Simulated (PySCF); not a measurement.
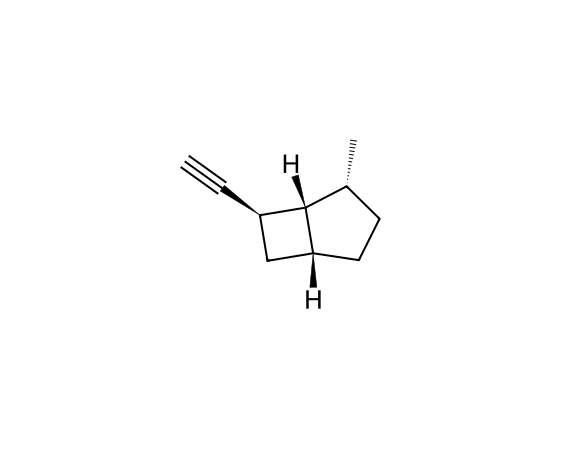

A structural formula.

Give its SMILES.

Answer. C#C[C@@H]1C[C@H]2CC[C@@H](C)[C@H]21

Give the formula, hydrogens included.

Answer. C10H14.

An optimisation with GFN2-xTB gave a structure of which point group?

Answer. C1.

The parts below concern this one geometry. Atoms keep their numbers from picture to picture. Computed geometry: GFN2-xTB optimisation. No frequency run is at hand to confirm it as a minimum.

### Geometry

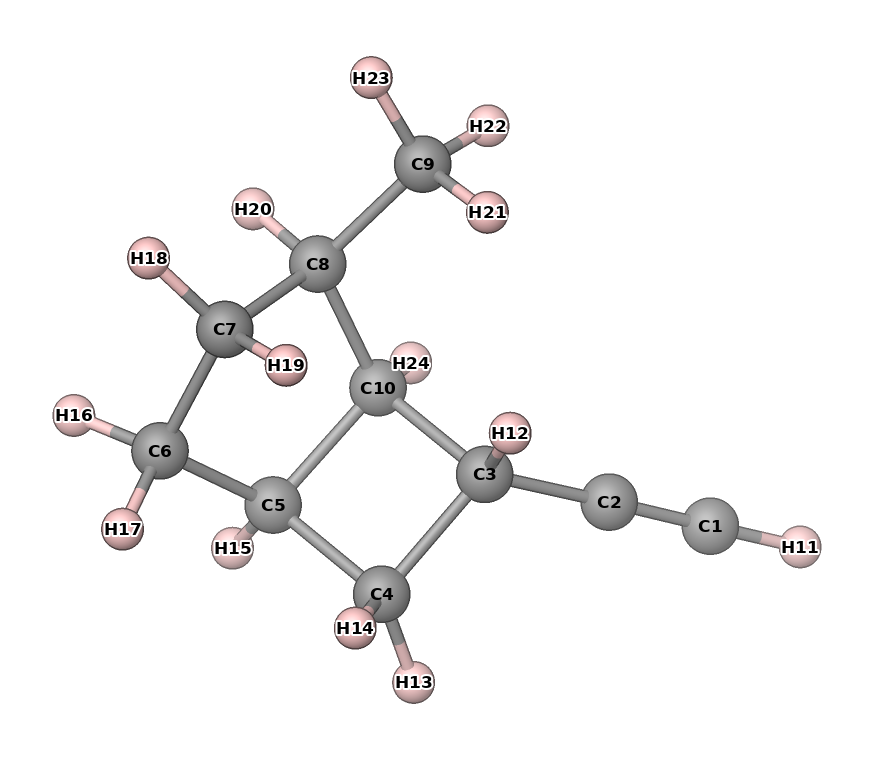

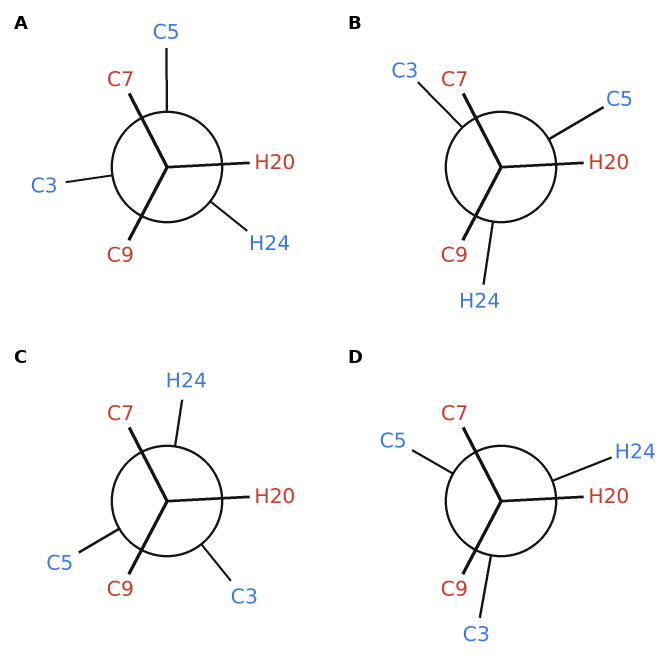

Depth is shown by fading: the farther an atom, the more it takes the colour of the background. Bonds that would overlap in a projection are set slightly apart. No frequency run is at hand to confirm it as a minimum.

Which Newman projection shows the view along C8–C10, with C8 in front?

Answer. A. The torsion angle C7–C8–C10–C3 is −71°, synclinal (gauche).

### Electronic properties

No frequency run is at hand to confirm it as a minimum. Properties computed with PBE0/pcSseg-1, gas phase (PySCF 2.14.0).

What does the calculation give?

- dipole moment: 1.07 D
- HOMO energy (Kohn–Sham orbital): −7.40 eV
- LUMO energy (Kohn–Sham orbital): 1.13 eV
- HOMO–LUMO gap: 8.53 eV

### Charges

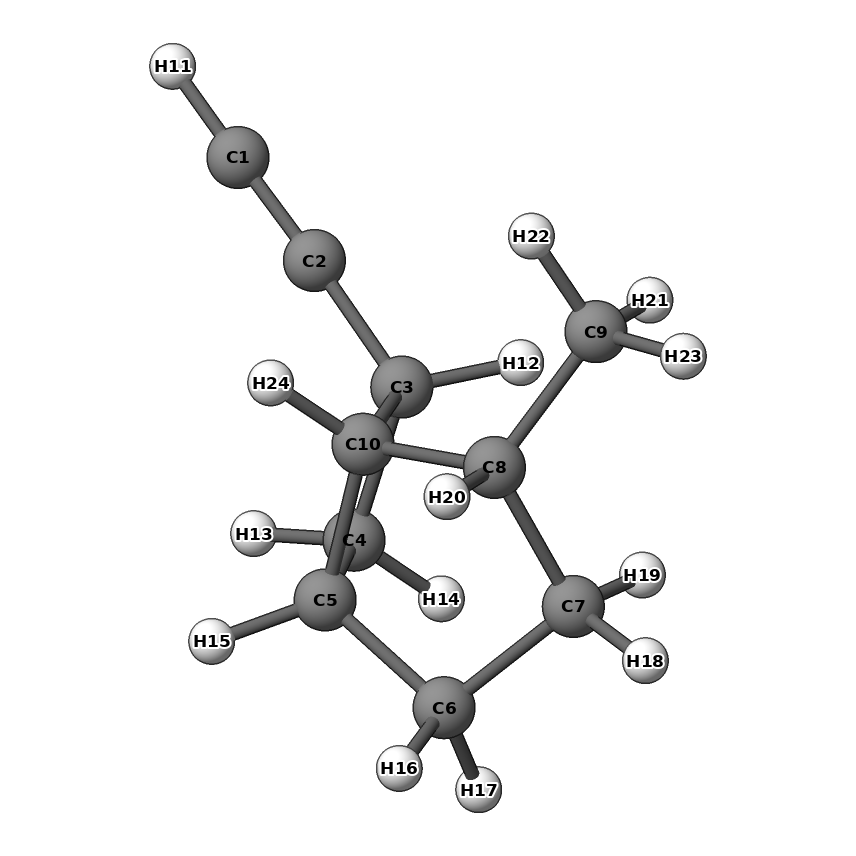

The questions are on IAO charges. No frequency run is at hand to confirm it as a minimum. Properties computed with PBE0/pcSseg-1, gas phase (PySCF 2.14.0).

Give the IAO charges atom by atom.

```json
{"atom": "C1", "value (e)": "−0.27"}
{"atom": "C2", "value (e)": "−0.02"}
{"atom": "C3", "value (e)": "−0.14"}
{"atom": "C4", "value (e)": "−0.26"}
{"atom": "C5", "value (e)": "−0.12"}
{"atom": "C6", "value (e)": "−0.26"}
{"atom": "C7", "value (e)": "−0.27"}
{"atom": "C8", "value (e)": "−0.10"}
{"atom": "C9", "value (e)": "−0.42"}
{"atom": "C10", "value (e)": "−0.11"}
{"atom": "H11", "value (e)": "0.20"}
{"atom": "H12", "value (e)": "0.15"}
{"atom": "H13", "value (e)": "0.15"}
{"atom": "H14", "value (e)": "0.13"}
{"atom": "H15", "value (e)": "0.13"}
{"atom": "H16", "value (e)": "0.13"}
{"atom": "H17", "value (e)": "0.13"}
{"atom": "H18", "value (e)": "0.14"}
{"atom": "H19", "value (e)": "0.12"}
{"atom": "H20", "value (e)": "0.13"}
{"atom": "H21", "value (e)": "0.13"}
{"atom": "H22", "value (e)": "0.14"}
{"atom": "H23", "value (e)": "0.14"}
{"atom": "H24", "value (e)": "0.14"}
```

### NMR shielding

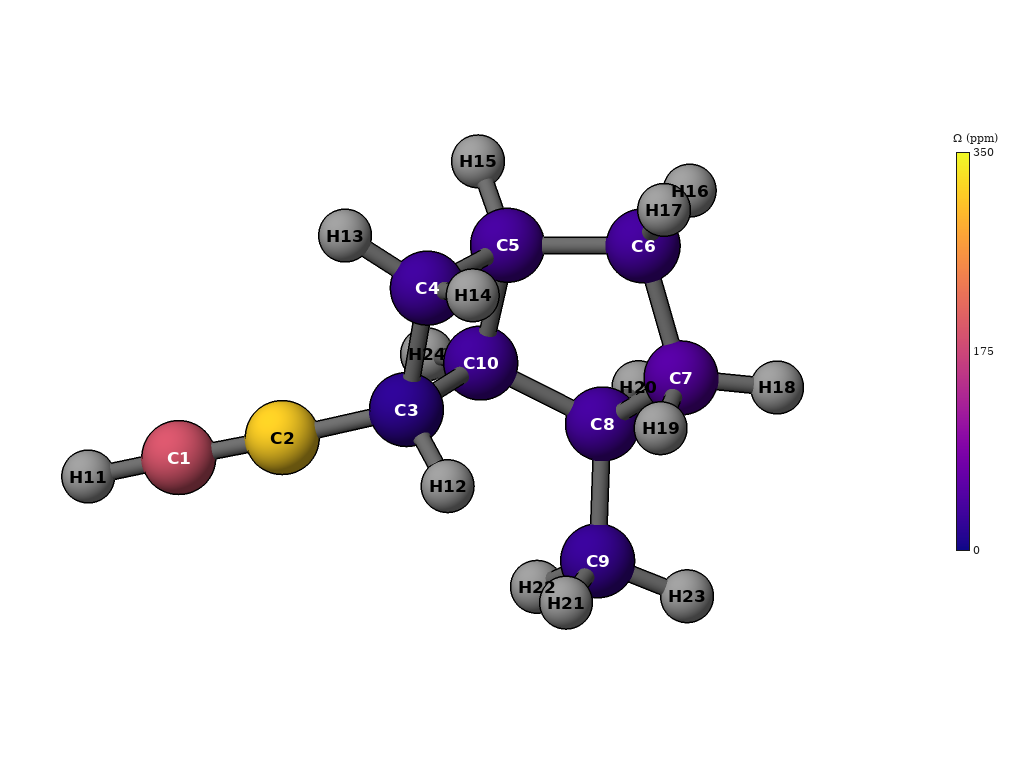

The C atoms are coloured by the span of their shielding tensor. No frequency run is at hand to confirm it as a minimum. Properties computed with GIAO PBE0/pcSseg-1 NMR shielding, non-relativistic, gas phase (PySCF 2.14.0). Principal shieldings σ11 ≤ σ22 ≤ σ33, span Ω = σ33 − σ11, skew κ = 3(σiso − σ22)/Ω.

Which C atom has the most anisotropic shielding?

Answer. C2, with a span of 316 ppm.

Give the shielding tensors of the C atoms.

```csv
atom,σ11,σ22,σ33,σiso,Ω,κ
C1,45.4,47.6,239.4,110.8,194.0,0.98
C2,−15.2,−8.9,300.5,92.1,315.7,0.96
C3,154.0,171.4,174.6,166.6,20.5,−0.69
C4,140.1,143.0,175.3,152.8,35.2,0.84
C5,125.6,159.4,166.4,150.5,40.8,−0.65
C6,127.6,155.7,166.3,149.9,38.7,−0.45
C7,124.2,153.3,178.2,151.9,54.0,−0.08
C8,121.7,152.6,160.4,144.9,38.7,−0.60
C9,160.1,165.5,189.1,171.6,29.1,0.62
C10,114.5,138.4,150.3,134.4,35.8,−0.34
```

Shieldings and span in ppm.

Run time: the PBE0/pcSseg-1 NMR shielding run behind this (24 atoms in its input) took 40 s of wall time on one thread (processor not recorded).
